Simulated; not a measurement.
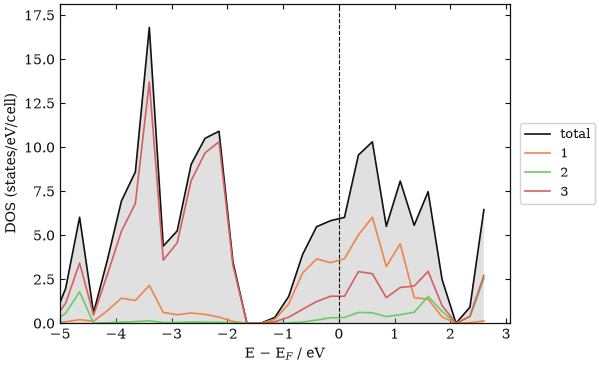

Density of states. Energies are counted from the Fermi level. The partial curves are projected on Löwdin-orthogonalised atomic shells.

System: BiPS3, space group P1 (No. 1), 10 atoms in the cell.

Level of theory: DFT with RPBE, PAW plane waves, no spin polarisation, 3×3×3 k mesh, cold smearing of 0.011 eV.

**The numbered curves are projections. Which is which? The candidates: Bi 6p, P 3p, S 3p.**

1 is Bi 6p; 2 is P 3p; 3 is S 3p.

**What is the density of states at the Fermi level?**

It is a metal. The density of states at the Fermi level is about 5.9 per eV and cell (mean within 0.25 eV), or 0.59 per atom.

The structure was built from a prototype or by substitution, so it need not be a known phase. The atoms aren't at rest in this cell (largest force 1.7 eV/Å), so the relaxed material can differ. Spin-orbit coupling is left out, which matters for Bi.

Run time: the run behind this (10 atoms in its input) took 19 s on 2 threads (processor not recorded). The program was a development build.
